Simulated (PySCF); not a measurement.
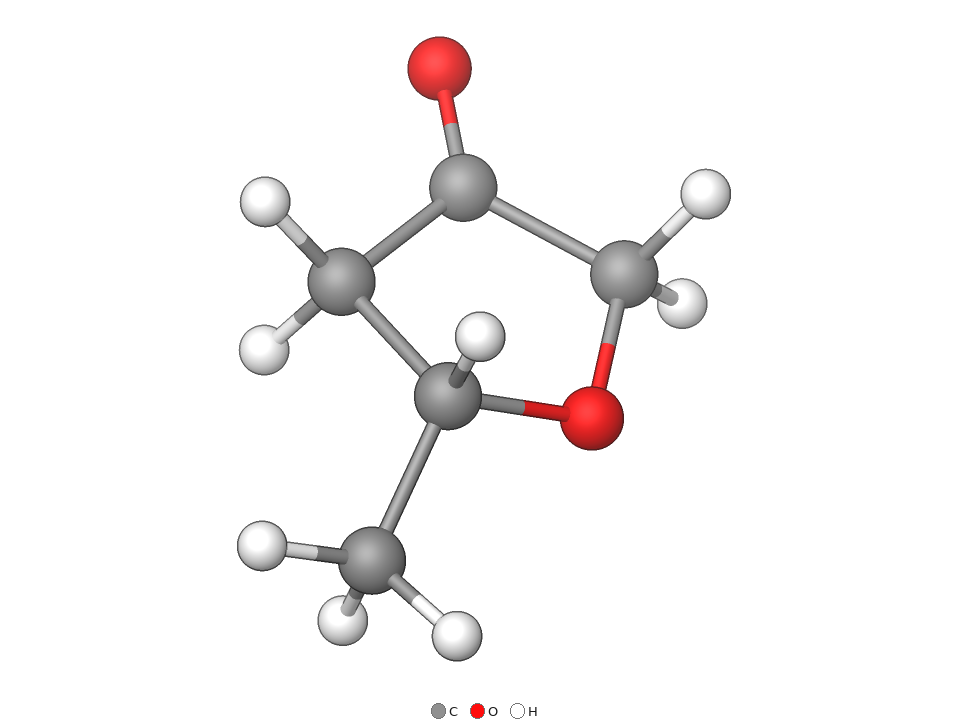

The computed structure is the end point of a GFN2-xTB optimisation. No frequency run is at hand to confirm it as a minimum. Properties computed with B3LYP/def2-SVPD, gas phase (PySCF 2.14.0). Excitations: vertical, linear response.

Give the mean static polarisability at this level.

64.9 bohr³.

Give the HOMO energy (Kohn–Sham orbital) at this level.

−7.08 eV.

What is the HOMO–LUMO gap?

5.91 eV.

What is the lowest vertical singlet excitation?

4.21 eV.

Time and hardware: the TDDFT B3LYP/def2-SVPD run behind this (15 atoms in its input) took 30 s (wall time) on one thread (processor not recorded).
